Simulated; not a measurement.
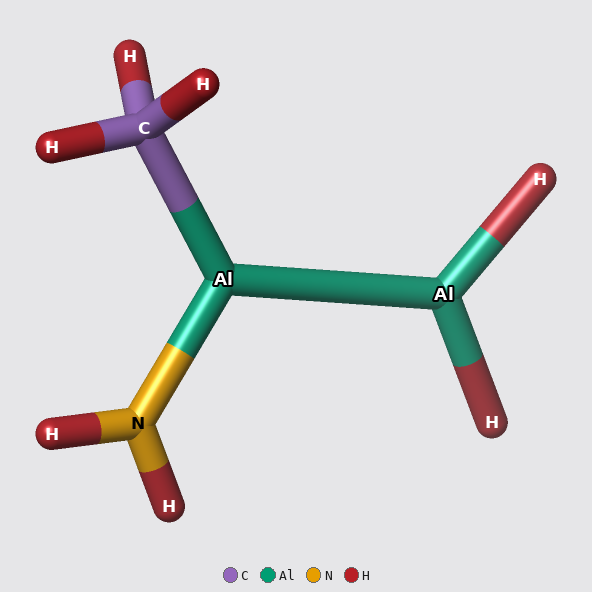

The picture shows the input geometry.

Input file:

```yaml
crystal:
  periodic: [false, false, false]
  atoms:
    - {symbol: C, position_ang: [-0.747237, 1.770099, 0.228696]}
    - {symbol: Al, position_ang: [-0.012368, -0.043621, 0.167472]}
    - {symbol: N, position_ang: [0.061119, -0.951779, 1.692857]}
    - {symbol: Al, position_ang: [0.892135, -1.301871, -1.920401]}
    - {symbol: H, position_ang: [-0.027851, 2.501496, -0.154143]}
    - {symbol: H, position_ang: [-1.028079, 2.075445, 1.240619]}
    - {symbol: H, position_ang: [-1.637495, 1.854160, -0.403697]}
    - {symbol: H, position_ang: [-0.241203, -0.613165, 2.593323]}
    - {symbol: H, position_ang: [0.411877, -1.892325, 1.779915]}
    - {symbol: H, position_ang: [1.038881, -0.625029, -3.360179]}
    - {symbol: H, position_ang: [1.355420, -2.830411, -1.843964]}
basis:
  gaussian: {orbitals: def2-SVP}
magnetization: {spin_polarized: true, initial_magnetization: 0}
hamiltonian: {xc: {name: revPBE}, dispersion: d4}
md: {timestep: 2 fs, n_steps: 30, ensemble: nvt_nose_hoover, temperature: 300, initial_velocities: maxwell_boltzmann, seed: 499}
```

It was started with:

```sh
dft run in.yaml --threads 2 --pin off --events-out ev --progress --plain --max-ram 4352MiB
```

Result (its end):

```
mean field -15825.36397817 eV, -581.5713993809 hartree, gradient 2.5e-5 eV, S^2 0.000000; 1 other end points of the search recorded, 0 dependent functions left out
the calculation of the forces begins
reference -15825.36403597 eV, -581.5714015050 hartree; 23, 23 occupied and 76, 76 virtual orbitals, 1122 factors
md step    30: t =    60.00 fs  T =   137.0 K  F+E_penalty+E_count = -15825.85340397 eV  E_kin = 0.159424 eV  conserved = -15825.72643539 eV  (31 SCF iters, 5 dispersion substeps)
Total energy: -15825.85346177 eV, -581.5893875714 hartree
Atom 0 at    -0.699774     1.700976     0.137952 Å, force     0.548649     0.762071    -1.743417 eV/Å
Atom 1 at     0.018724    -0.108026     0.222838 Å, force     0.297958    -0.333897     0.287404 eV/Å
Atom 2 at    -0.017228    -0.888835     1.848721 Å, force     0.178078    -0.476813    -0.321693 eV/Å
Atom 3 at     0.884097    -1.254020    -1.993380 Å, force    -0.448333     0.902672     0.252952 eV/Å
Atom 4 at    -0.017870     2.438581    -0.459206 Å, force    -0.909629    -0.906421     0.841156 eV/Å
Atom 5 at    -1.085222     2.190136     1.044774 Å, force    -0.080189     0.061532     0.187190 eV/Å
Atom 6 at    -1.559234     1.479567    -0.573549 Å, force     0.225691     0.438384     0.417866 eV/Å
Atom 7 at     0.033492    -0.457351     2.758075 Å, force    -0.238766     0.848110     0.562159 eV/Å
Atom 8 at     0.145199    -1.869029     2.064529 Å, force     0.125848    -0.527962    -0.356092 eV/Å
Atom 9 at     0.922892    -0.227955    -3.237371 Å, force     0.054594     0.030695    -0.077780 eV/Å
Atom 10 at     1.338325    -2.691681    -2.358506 Å, force     0.246099    -0.798370    -0.049745 eV/Å
Dipole moment:     0.004605    -0.080264     0.391814 e Å
```

The calculation finished and met its thresholds.

Timing: the run behind this (11 atoms in its input) took 69 s (wall time) on 2 threads of Arm Neoverse V2. The host was shared, so the time is rough. The program was a development build.
